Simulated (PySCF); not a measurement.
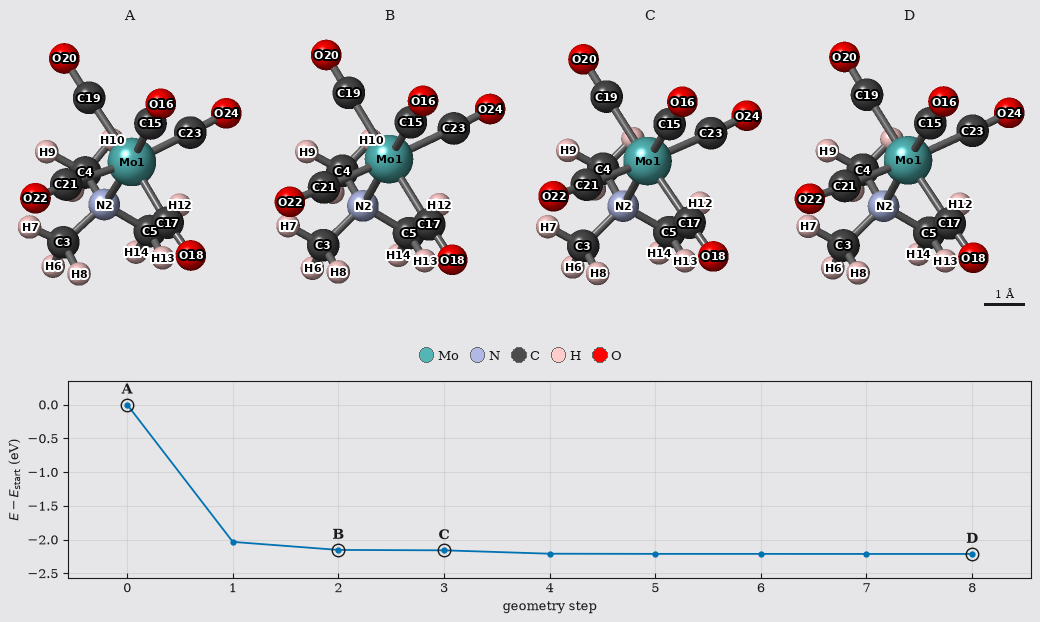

Frames of a relaxation of C₈H₉MoNO₅, marked on the history of the run. A ball-and-stick model, seen from a free direction.

The start comes from GFN2-xTB. Its atoms were then displaced at random by about 0.03 Å.

These are results of PySCF 2.14.0, density-fitted response routines, PBE0-D3(BJ)/def2-SVP geometry optimisation, gas phase, not measurements. 

Describe the path.

After 8 geometry steps the energy has fallen by 2.212 eV. The largest move after the best rigid fit is that of an O atom, 0.15 Å. By element the largest moves are O 0.15 Å, C 0.12 Å, Mo 0.11 Å, H 0.10 Å, N 0.06 Å. Some distances before and after: C–Mo 1.856 → 2.041 Å, C–Mo 1.917 → 2.040 Å, C–N 1.353 → 1.467 Å, C–H 1.191 → 1.098 Å. Among the angles between lasting bonds that change: H–C–H 99.3° → 108.6°, N–C–H 118.9° → 110.8°, H–C–H 102.9° → 108.8°. The run took 5.5 min on 2 threads of AMD EPYC 7R43 64-Core Processor, with other jobs on the host. From step 0 to 2: an O atom moves most (0.18 Å), energy −2.153 eV. From step 2 to 3: an O atom moves most (0.32 Å), energy −0.006 eV. From step 3 to 8: an O atom moves most (0.20 Å), energy −0.054 eV.

| step | E − E(0), eV |
| --- | --- |
| 0 | 0.0000 |
| 1 | -2.0336 |
| 2 | -2.1527 |
| 3 | -2.1585 |
| 4 | -2.2088 |
| 5 | -2.2112 |
| 6 | -2.2114 |
| 7 | -2.2121 |
| 8 | -2.2122 |
